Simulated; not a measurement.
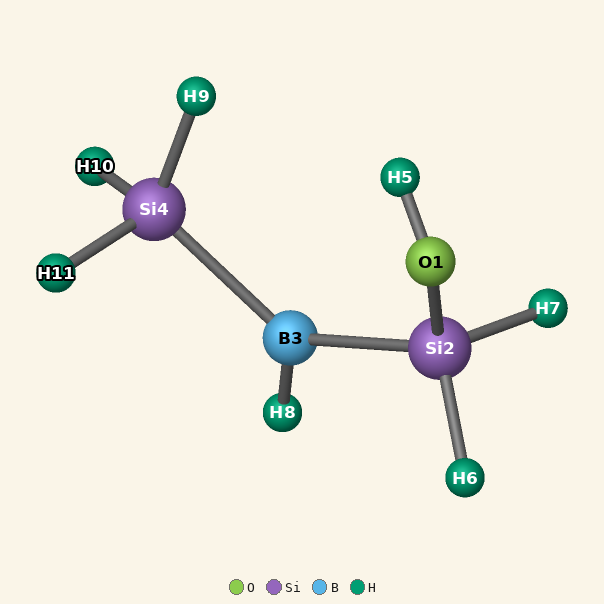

Sticks follow a distance rule. Harmonic vibrations computed with RKS PBE0-D4/def2-TZVP at a stationary point of the same level.

### How many imaginary frequencies does it have?

A minimum: no imaginary frequency, and the lowest mode lies at 64 cm⁻¹.

### List the wavenumbers.

27 modes: 64, 82, 90, 215, 258, 374, 394, 472, 602, 705, 717, 749, 818, 859, 900, 904, 915, 919, 944, 958, 2143, 2184, 2195, 2219, 2225, 2615, 3918 cm⁻¹.

The PBE0-D4/def2-TZVP vibrational analysis behind this (11 atoms in its input) needed 9.9 min of wall time on 2 threads of AMD EPYC. The host was shared, so the time is rough. The program was a development build.
